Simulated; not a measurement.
GaN: molecular dynamics (part 1 of 3)

System: GaN (P6₃mc, 16 atoms in the cell).
Method: DFT, PBE, plane waves, PAW, no spin polarisation.

The structure was built on a prototype by a generator. The geometry comes from this level: r2SCAN. It belongs to a series of runs on one base structure; here: npt_langevin at 100 K. Figures and captions count atoms from 1; the log counts them from 0 in places.

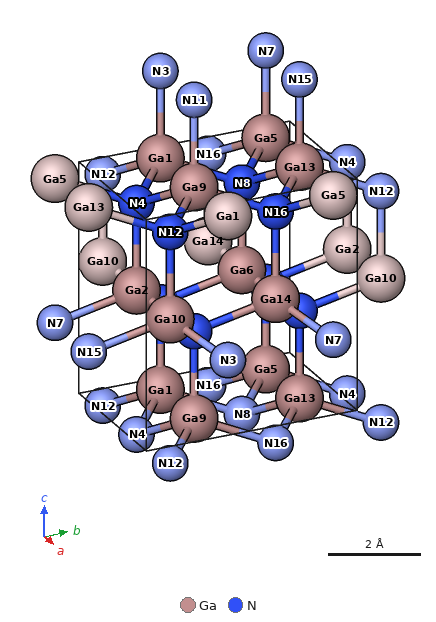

**Figure 1.** The starting structure (ball-and-stick view of the cell of the calculation, seen slightly off an axis; neighbours outside the cell are drawn fainter; atoms are numbered from 1 in the order of the input). An atom can appear more than once, as a periodic image.

Input
```yaml
crystal:
  lattice:
    - [6.3662988076, 0.0, 0.0]
    - [-3.1831494038, 5.5133764955, 0.0]
    - [0.0, 0.0, 5.1836255107]
  atoms:
    - { symbol: Ga, position: [0.1666666667, 0.3333333333, -0.0008868064] }
    - { symbol: Ga, position: [0.3333333333, 0.1666666667, 0.4991131936] }
    - { symbol: "N", position: [0.1666666667, 0.3333333333, 0.3758868064] }
    - { symbol: "N", position: [0.3333333333, 0.1666666667, 0.8758868064] }
    - { symbol: Ga, position: [0.1666666667, 0.8333333333, -0.0008868064] }
    - { symbol: Ga, position: [0.3333333333, 0.6666666667, 0.4991131936] }
    - { symbol: "N", position: [0.1666666667, 0.8333333333, 0.3758868064] }
    - { symbol: "N", position: [0.3333333333, 0.6666666667, 0.8758868064] }
    - { symbol: Ga, position: [0.6666666667, 0.3333333333, -0.0008868064] }
    - { symbol: Ga, position: [0.8333333333, 0.1666666667, 0.4991131936] }
    - { symbol: "N", position: [0.6666666667, 0.3333333333, 0.3758868064] }
    - { symbol: "N", position: [0.8333333333, 0.1666666667, 0.8758868064] }
    - { symbol: Ga, position: [0.6666666667, 0.8333333333, -0.0008868064] }
    - { symbol: Ga, position: [0.8333333333, 0.6666666667, 0.4991131936] }
    - { symbol: "N", position: [0.6666666667, 0.8333333333, 0.3758868064] }
    - { symbol: "N", position: [0.8333333333, 0.6666666667, 0.8758868064] }
kpoints:
  mp_grid: { grid: [3, 3, 4] }
hamiltonian:
  xc: pbe
scf:
  occupations: { method: fermi_dirac, width: 0.02 }
md:
  ensemble: npt_langevin
  temperature: 100
  timestep: 1.0
  n_steps: 40
  initial_velocities: maxwell_boltzmann
  seed: 7685
```

Command:
```bash
dft run input.yaml --threads 4 --pin off --max-ram 3686MiB --backend cpu --events-out ev --progress --plain --runs-dir out
```

Output
```
Warning: md: disabling space-group detection — thermal motion breaks the input geometry's symmetry, so no spatial operation reduces the k-mesh or symmetrises the density; time reversal is kept, so that k and −k are solved as one point where they differ and the mesh holds both, and exact exchange and, on two spinor components, a DFT+U term hold to it where the run has them: on two components no moment then forms, and a state that bears one, which a typed moment (crystal.atoms[].spin; refused beside efield: under a hybrid functional) reaches, can lie lower, under hf by electronvolts; crystal.symmetry.detect: false (a key that needs symmetry detection or time reversal refuses this as the deck is read) with time_reversal: false beside it drops time reversal too
Engine: dft, aarch64-unknown-linux-gnu
Pseudopotentials: kind: paw
Pseudopotential: Ga, paw, valence charge 13, recommended cutoff 420 eV (normal), Ga.paw
Pseudopotential: N, paw, valence charge 5, recommended cutoff 420 eV (normal), N.paw
Functional definition: PBE
  parameter kappa = 0.804
  parameter beta = 0.06672455060314922
  exchange = pbe_x(kappa = kappa, mu = beta*pi^2/3)
  correlation = pbe_c(beta = beta)
Crystal: 16 atoms, lattice volume = 181.944 Å³
Basis set: ecut = 420 eV (smoothed over ±3.0 %; plane waves to 437.0 eV, density to 1747.9 eV), 3713 PW (Γ), exchange–correlation on 90×90×72 points (8 copies of the dense FFT grid, shifted against one another)
Bands: 88, of which v1, the nominal top of the filled ones, is band 72 counted from 1 (71 counted from 0)
Symmetry: 1 space group operations
k-points: 19 of 36 (time reversal used)
Non-local potential: Ga, projectors of the file, l = 0: 2, l = 1: 2, l = 2: 3, l = 3: 1
Non-local potential: N, projectors of the file, l = 0: 2, l = 1: 2, l = 2: 1
PAW form: soft (Blöchl's): semilocal exchange-correlation on the pseudo side does not see the compensation charge
PAW one-centre angular grid: Ga, 590 points (default); XC on 64 Gauss nodes
PAW one-centre angular grid: N, 110 points (default); XC on 64 Gauss nodes
Initial density: superposition of atomic densities (neutral atoms: chi_scale 0, normalization atom), corrected by the library's trained network
Initial wavefunctions: pseudopotential atomic-orbital guess
Functional: x = pbe(κ = 0.804, μ = 0.2195149727645171), c = pbe(β = 0.06672455060314922)
SCF iter   1: F=—  HF=-33343.215882 eV  |F-HF|=—  |Δ(HF+E_count)|=         —  Δρ=7.79e-4  dr2=5.10e-4  ethr=1.77e-3  ⟨swp⟩=6.1  Hψ=6201  notcnv=0  defer=12
preconditioner: auto → Resta (q_TF=auto, 2.624 Å⁻¹)  ε∞=5.0  [insulator: Δε(μ)=1.927 eV  Ē_g=16.609 eV  σ=0.020 eV  W_gap=1.00  n_scr=58 (ndim 8)  ℏωp=33.0 eV  f_vac=0.008  D(μ)=0.00/eV (n_scr^D=0)  ε∞_Penn≈5.0]
SCF iter   2: F=—  HF=-33343.214502 eV  |F-HF|=—  |Δ(HF+E_count)|=   1.38e-3  Δρ=4.77e-4  dr2=1.64e-4  ethr=3.54e-7  ⟨swp⟩=3.0  Hψ=4256  notcnv=0  defer=157
SCF iter   3: F=—  HF=-33343.214574 eV  |F-HF|=—  |Δ(HF+E_count)|=   7.22e-5  Δρ=3.20e-4  dr2=7.15e-5  ethr=1.14e-7  ⟨swp⟩=2.0  Hψ=2637  notcnv=0  defer=157
SCF iter   4: F=—  HF=-33343.214954 eV  |F-HF|=—  |Δ(HF+E_count)|=   3.81e-4  Δρ=1.01e-4  dr2=1.02e-5  ethr=4.96e-8  ⟨swp⟩=2.0  Hψ=2855  notcnv=0  defer=157
SCF iter   5: F=—  HF=-33343.214936 eV  |F-HF|=—  |Δ(HF+E_count)|=   1.88e-5  Δρ=2.76e-5  dr2=1.17e-6  ethr=7.05e-9  ⟨swp⟩=2.0  Hψ=2833  notcnv=0  defer=157
SCF iter   6: F=—  HF=-33343.214937 eV  |F-HF|=—  |Δ(HF+E_count)|=   1.60e-6  Δρ=1.06e-5  dr2=1.58e-7  ethr=8.16e-10  ⟨swp⟩=2.0  Hψ=2855  notcnv=0  defer=157
SCF iter   7: F=—  HF=-33343.214937 eV  |F-HF|=—  |Δ(HF+E_count)|=   7.59e-8  Δρ=2.66e-6  dr2=7.35e-9  ethr=1.11e-11  ⟨swp⟩=3.0  Hψ=7258  notcnv=0
SCF iter   8: F=-33343.214937 eV  HF=-33343.214937 eV  |F-HF|=2.04e-10  |Δ(HF+E_count)|=   1.72e-8  Δρ=6.14e-7  dr2=6.18e-10  ethr=5.11e-12  ⟨swp⟩=4.0  Hψ=5846  notcnv=0
SCF 1 converged in 8 iterations: F = -33343.214937 eV  dr2 = 6.18e-10
  greatest PAW one-centre occupation: 0.995 electrons in one spin orbital (limit 2), on the Ga atom at site 12 (counted from 0), in its partial waves of l = 2
md step     0: t =     0.00 fs  T =    93.8 K  F+E_penalty+E_count = -33343.21493717 eV  E_kin = 0.193890 eV  conserved = -33343.06588920 eV  P_inst = 6.2999 GPa  V = 181.9442 Å³  selection 1  (8 SCF iters)
Crystal: 16 atoms, lattice volume = 182.008 Å³
Initial density: handed on by an earlier stage of this run
Initial wavefunctions: those handed on with the density
iter 1 solved again at ethr=2.29e-7 eV; its pass at ethr=3.10e-3 eV (dr2=3.30e-4 eV) is discarded
SCF iter   1: F=—  HF=-33343.216106 eV  |F-HF|=—  |Δ(HF+E_count)|=         —  Δρ=5.54e-4  dr2=4.49e-4  ethr=2.29e-7  ⟨swp⟩=3.4  Hψ=7445  notcnv=0  defer=1
preconditioner: auto → Resta (q_TF=auto, 2.624 Å⁻¹)  ε∞=5.0  [insulator: Δε(μ)=1.929 eV  Ē_g=16.610 eV  σ=0.020 eV  W_gap=1.00  n_scr=58 (ndim 8)  ℏωp=33.0 eV  f_vac=0.009  D(μ)=0.00/eV (n_scr^D=0)  ε∞_Penn≈5.0]
SCF iter   2: F=—  HF=-33343.216002 eV  |F-HF|=—  |Δ(HF+E_count)|=   1.04e-4  Δρ=2.87e-4  dr2=1.28e-4  ethr=2.29e-7  ⟨swp⟩=2.0  Hψ=2038  notcnv=0  defer=1
SCF iter   3: F=—  HF=-33343.215974 eV  |F-HF|=—  |Δ(HF+E_count)|=   2.77e-5  Δρ=1.01e-4  dr2=1.68e-5  ethr=8.87e-8  ⟨swp⟩=2.0  Hψ=2802  notcnv=0  defer=1
SCF iter   4: F=—  HF=-33343.215977 eV  |F-HF|=—  |Δ(HF+E_count)|=   2.30e-6  Δρ=2.70e-5  dr2=1.13e-6  ethr=1.16e-8  ⟨swp⟩=2.0  Hψ=3001  notcnv=0  defer=1
SCF iter   5: F=—  HF=-33343.215948 eV  |F-HF|=—  |Δ(HF+E_count)|=   2.88e-5  Δρ=9.32e-6  dr2=1.51e-7  ethr=7.84e-10  ⟨swp⟩=2.0  Hψ=2954  notcnv=0  defer=1
SCF iter   6: F=—  HF=-33343.215948 eV  |F-HF|=—  |Δ(HF+E_count)|=   5.19e-9  Δρ=3.41e-6  dr2=1.68e-8  ethr=1.05e-10  ⟨swp⟩=2.0  Hψ=3008  notcnv=0  defer=1
SCF iter   7: F=-33343.215948 eV  HF=-33343.215948 eV  |F-HF|=8.88e-10  |Δ(HF+E_count)|=   7.05e-9  Δρ=1.48e-6  dr2=3.65e-9  ethr=1.11e-11  ⟨swp⟩=4.0  Hψ=5851  notcnv=0
SCF 2 converged in 7 iterations: F = -33343.215948 eV  dr2 = 3.65e-9
  greatest PAW one-centre occupation: 0.995 electrons in one spin orbital (limit 2), on the Ga atom at site 4 (counted from 0), in its partial waves of l = 2
md step     1: t =     1.00 fs  T =    93.7 K  F+E_penalty+E_count = -33343.21594782 eV  E_kin = 0.193807 eV  conserved = -33343.06589973 eV  P_inst = 6.2331 GPa  V = 182.0083 Å³  selection 1  (7 SCF iters)
[... from here on the SCF iterations and repeated set-up lines of each step are left out, up to the last step ...]
SCF 3 converged in 7 iterations: F = -33343.218524 eV  dr2 = 7.21e-9
md step     2: t =     2.00 fs  T =   101.8 K  F+E_penalty+E_count = -33343.21852441 eV  E_kin = 0.210525 eV  conserved = -33343.06597446 eV  P_inst = 6.0477 GPa  V = 182.1949 Å³  selection 1  (7 SCF iters)
SCF 4 converged in 7 iterations: F = -33343.221300 eV  dr2 = 1.33e-8
md step     3: t =     3.00 fs  T =    99.0 K  F+E_penalty+E_count = -33343.22130037 eV  E_kin = 0.204690 eV  conserved = -33343.06598421 eV  P_inst = 5.7489 GPa  V = 182.4802 Å³  selection 1  (7 SCF iters)
SCF 5 converged in 7 iterations: F = -33343.223544 eV  dr2 = 9.78e-9
md step     4: t =     4.00 fs  T =    91.1 K  F+E_penalty+E_count = -33343.22354404 eV  E_kin = 0.188465 eV  conserved = -33343.06598387 eV  P_inst = 5.3708 GPa  V = 182.8402 Å³  selection 1  (7 SCF iters)
SCF 6 converged in 5 iterations: F = -33343.225747 eV  dr2 = 3.48e-9
md step     5: t =     5.00 fs  T =    85.5 K  F+E_penalty+E_count = -33343.22574739 eV  E_kin = 0.176754 eV  conserved = -33343.06602227 eV  P_inst = 4.9075 GPa  V = 183.2896 Å³  selection 1  (5 SCF iters)
SCF 7 converged in 5 iterations: F = -33343.228380 eV  dr2 = 3.81e-9
md step     6: t =     6.00 fs  T =    77.1 K  F+E_penalty+E_count = -33343.22838042 eV  E_kin = 0.159414 eV  conserved = -33343.06603530 eV  P_inst = 4.3427 GPa  V = 183.8397 Å³  selection 1  (5 SCF iters)
SCF 8 converged in 4 iterations: F = -33343.230749 eV  dr2 = 1.16e-8
md step     7: t =     7.00 fs  T =    71.5 K  F+E_penalty+E_count = -33343.23074905 eV  E_kin = 0.147890 eV  conserved = -33343.06611235 eV  P_inst = 3.6915 GPa  V = 184.4870 Å³  selection 1  (4 SCF iters)
SCF 9 converged in 7 iterations: F = -33343.232191 eV  dr2 = 4.08e-10
md step     8: t =     8.00 fs  T =    66.2 K  F+E_penalty+E_count = -33343.23219102 eV  E_kin = 0.136904 eV  conserved = -33343.06618266 eV  P_inst = 2.9523 GPa  V = 185.2339 Å³  selection 1  (7 SCF iters)
SCF 10 converged in 6 iterations: F = -33343.231841 eV  dr2 = 1.26e-8
md step     9: t =     9.00 fs  T =    62.3 K  F+E_penalty+E_count = -33343.23184075 eV  E_kin = 0.128936 eV  conserved = -33343.06623184 eV  P_inst = 2.1506 GPa  V = 186.0616 Å³  selection 1  (6 SCF iters)
SCF 11 converged in 7 iterations: F = -33343.228316 eV  dr2 = 1.37e-8
md step    10: t =    10.00 fs  T =    54.9 K  F+E_penalty+E_count = -33343.22831645 eV  E_kin = 0.113603 eV  conserved = -33343.06623829 eV  P_inst = 1.3180 GPa  V = 186.9353 Å³  selection 1  (7 SCF iters)
SCF 12 converged in 4 iterations: F = -33343.221461 eV  dr2 = 1.43e-8
md step    11: t =    11.00 fs  T =    48.9 K  F+E_penalty+E_count = -33343.22146056 eV  E_kin = 0.101190 eV  conserved = -33343.06625911 eV  P_inst = 0.4771 GPa  V = 187.8410 Å³  selection 1  (4 SCF iters)
SCF 13 converged in 6 iterations: F = -33343.211276 eV  dr2 = 1.21e-8
md step    12: t =    12.00 fs  T =    45.2 K  F+E_penalty+E_count = -33343.21127554 eV  E_kin = 0.093503 eV  conserved = -33343.06629326 eV  P_inst = -0.3740 GPa  V = 188.7819 Å³  selection 1  (6 SCF iters)
SCF 14 converged in 5 iterations: F = -33343.198335 eV  dr2 = 1.49e-8
md step    13: t =    13.00 fs  T =    39.5 K  F+E_penalty+E_count = -33343.19833528 eV  E_kin = 0.081657 eV  conserved = -33343.06621424 eV  P_inst = -1.2038 GPa  V = 189.7179 Å³  selection 1  (5 SCF iters)
SCF 15 converged in 4 iterations: F = -33343.183489 eV  dr2 = 9.26e-9
md step    14: t =    14.00 fs  T =    39.3 K  F+E_penalty+E_count = -33343.18348850 eV  E_kin = 0.081230 eV  conserved = -33343.06612994 eV  P_inst = -1.9590 GPa  V = 190.5962 Å³  selection 1  (4 SCF iters)
SCF 16 converged in 4 iterations: F = -33343.167489 eV  dr2 = 7.95e-9
md step    15: t =    15.00 fs  T =    34.2 K  F+E_penalty+E_count = -33343.16748928 eV  E_kin = 0.070800 eV  conserved = -33343.06609031 eV  P_inst = -2.6635 GPa  V = 191.4251 Å³  selection 1  (4 SCF iters)
SCF 17 converged in 7 iterations: F = -33343.151274 eV  dr2 = 3.15e-10
md step    16: t =    16.00 fs  T =    31.7 K  F+E_penalty+E_count = -33343.15127370 eV  E_kin = 0.065489 eV  conserved = -33343.06598727 eV  P_inst = -3.2986 GPa  V = 192.1882 Å³  selection 1  (7 SCF iters)
SCF 18 converged in 7 iterations: F = -33343.135007 eV  dr2 = 1.32e-8
md step    17: t =    17.00 fs  T =    35.0 K  F+E_penalty+E_count = -33343.13500726 eV  E_kin = 0.072467 eV  conserved = -33343.06598236 eV  P_inst = -3.8669 GPa  V = 192.8907 Å³  selection 1  (7 SCF iters)
SCF 19 converged in 5 iterations: F = -33343.119698 eV  dr2 = 7.84e-9
md step    18: t =    18.00 fs  T =    35.5 K  F+E_penalty+E_count = -33343.11969779 eV  E_kin = 0.073466 eV  conserved = -33343.06589190 eV  P_inst = -4.3772 GPa  V = 193.5260 Å³  selection 1  (5 SCF iters)
SCF 20 converged in 5 iterations: F = -33343.107181 eV  dr2 = 2.79e-9
md step    19: t =    19.00 fs  T =    33.6 K  F+E_penalty+E_count = -33343.10718084 eV  E_kin = 0.069591 eV  conserved = -33343.06582262 eV  P_inst = -4.7909 GPa  V = 194.0424 Å³  selection 1  (5 SCF iters)
SCF 21 converged in 7 iterations: F = -33343.099039 eV  dr2 = 7.84e-9
md step    20: t =    20.00 fs  T =    37.8 K  F+E_penalty+E_count = -33343.09903923 eV  E_kin = 0.078278 eV  conserved = -33343.06578736 eV  P_inst = -5.0937 GPa  V = 194.4275 Å³  selection 1  (7 SCF iters)
SCF 22 converged in 4 iterations: F = -33343.095704 eV  dr2 = 1.37e-8
md step    21: t =    21.00 fs  T =    46.6 K  F+E_penalty+E_count = -33343.09570352 eV  E_kin = 0.096411 eV  conserved = -33343.06578466 eV  P_inst = -5.2973 GPa  V = 194.6899 Å³  selection 1  (4 SCF iters)
SCF 23 converged in 4 iterations: F = -33343.096037 eV  dr2 = 1.04e-8
md step    22: t =    22.00 fs  T =    53.6 K  F+E_penalty+E_count = -33343.09603716 eV  E_kin = 0.110778 eV  conserved = -33343.06580018 eV  P_inst = -5.4239 GPa  V = 194.8489 Å³  selection 1  (4 SCF iters)
SCF 24 converged in 4 iterations: F = -33343.100078 eV  dr2 = 1.24e-8
md step    23: t =    23.00 fs  T =    50.7 K  F+E_penalty+E_count = -33343.10007778 eV  E_kin = 0.104954 eV  conserved = -33343.06579721 eV  P_inst = -5.4721 GPa  V = 194.8913 Å³  selection 1  (4 SCF iters)
SCF 25 converged in 4 iterations: F = -33343.107228 eV  dr2 = 1.44e-8
md step    24: t =    24.00 fs  T =    55.2 K  F+E_penalty+E_count = -33343.10722822 eV  E_kin = 0.114127 eV  conserved = -33343.06581467 eV  P_inst = -5.4261 GPa  V = 194.8214 Å³  selection 1  (4 SCF iters)
SCF 26 converged in 4 iterations: F = -33343.117499 eV  dr2 = 1.43e-8
md step    25: t =    25.00 fs  T =    64.9 K  F+E_penalty+E_count = -33343.11749892 eV  E_kin = 0.134144 eV  conserved = -33343.06589025 eV  P_inst = -5.2931 GPa  V = 194.6470 Å³  selection 1  (4 SCF iters)
SCF 27 converged in 5 iterations: F = -33343.131605 eV  dr2 = 3.11e-9
```

Run time: the PBE dynamics run behind this (16 atoms in its input) took 5.8 min (wall time) on 4 threads of Arm Neoverse V1, with a peak memory of 1 GiB. The host was shared with other jobs. The program was a development build.
